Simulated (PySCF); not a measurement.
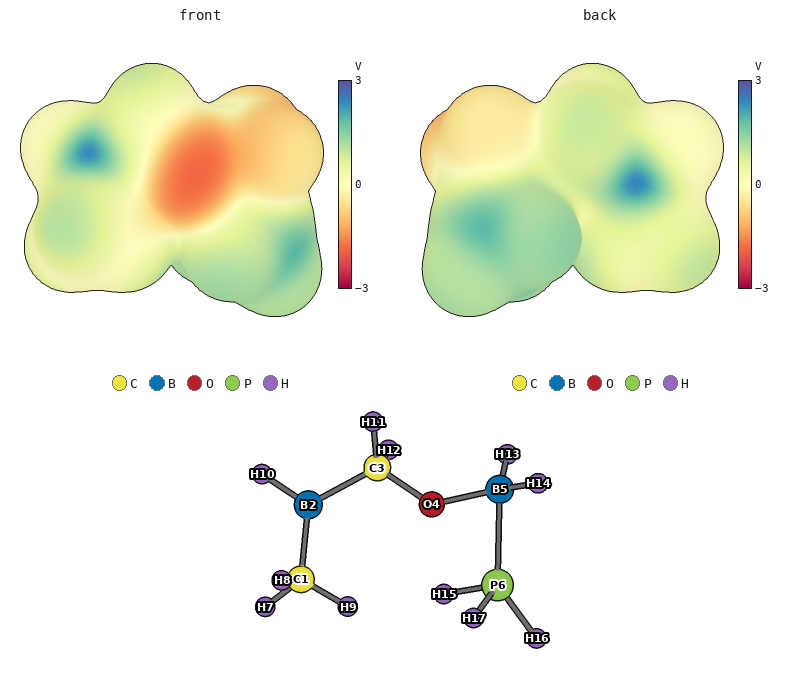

C2H11B2OP (SMILES CBCO[BH2-][PH3+]). The molecular electrostatic potential painted on the density surface at 0.004 e/bohr³, seen from the front and from behind; the colour scale runs from red (negative) to blue (positive). The bare structure is drawn below in the same view.

Geometry: GFN2-xTB.

Computed with PBE0/pcSseg-1, SCF density, gas phase, non-relativistic in PySCF.

```yaml
atoms:
  - { symbol: C, position_ang: [-2.0049, -1.0488, 0.2444] }
  - { symbol: B, position_ang: [-1.8985, 0.4337, -0.2523] }
  - { symbol: C, position_ang: [-0.5709, 1.2750, -0.1126] }
  - { symbol: O, position_ang: [0.5006, 0.6348, 0.5513] }
  - { symbol: B, position_ang: [1.8817, 1.0099, 0.2980] }
  - { symbol: P, position_ang: [2.0219, -0.9381, -0.1503] }
  - { symbol: H, position_ang: [-2.6108, -1.6772, -0.4061] }
  - { symbol: H, position_ang: [-2.5068, -1.0468, 1.2137] }
  - { symbol: H, position_ang: [-1.0402, -1.5298, 0.3967] }
  - { symbol: H, position_ang: [-2.8189, 0.9704, -0.7411] }
  - { symbol: H, position_ang: [-0.7819, 2.2183, 0.4186] }
  - { symbol: H, position_ang: [-0.2507, 1.5968, -1.1193] }
  - { symbol: H, position_ang: [2.1016, 1.6756, -0.6596] }
  - { symbol: H, position_ang: [2.5345, 1.2250, 1.2617] }
  - { symbol: H, position_ang: [1.0584, -1.2307, -1.0877] }
  - { symbol: H, position_ang: [2.9230, -1.9775, -0.4912] }
  - { symbol: H, position_ang: [1.4548, -1.5784, 0.9250] }
```

> Describe the electrostatic potential map.

The most negative region (about −1.8 V) lies over O4, the most positive (about +2.2 V) over B2. O4 is a likely acceptor of a hydrogen bond.

Time and hardware: the PBE0/pcSseg-1 NMR shielding run behind this (17 atoms in its input) took 21 s of wall time on one thread of Intel Xeon 6975P-C, with a peak memory of 0.75 GiB. The host was shared with other jobs, which can slow a run.
